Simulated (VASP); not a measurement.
# Mo(100), layer by layer

A slab of 7 layers with Mo(100) faces, not relaxed. Computed with PBE in VASP (a plane-wave cutoff of 300 eV and 16 × 16 × 1 k-points). The curves give the density of states an atom of a layer. Energies come in steps of 0.2 eV.

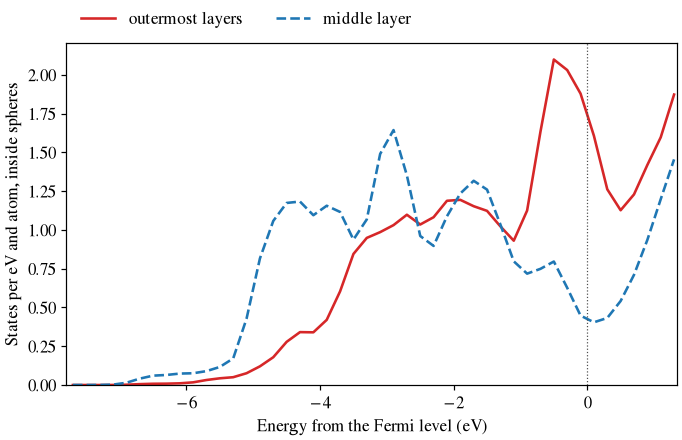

On average between −2 and 0 eV the outermost layers have 1.4 states per eV and atom, the middle layer 0.90. Between 0 and 1 eV the outermost layers have 1.3 states per eV and atom on average, the middle layer 0.60. Real Mo(100) surfaces reconstruct, so theirs may differ. The run leaves out spin–orbit coupling, which splits some of these bands by up to a few tenths of an eV.

The run (VASP, SCF, bands and DOS, PBE, Mo, 7 atoms, k-mesh 16×16×1, cutoff 300 eV) took 2.3 min on 2 MPI ranks of Intel Xeon Platinum 8488C (Sapphire Rapids), shared host.
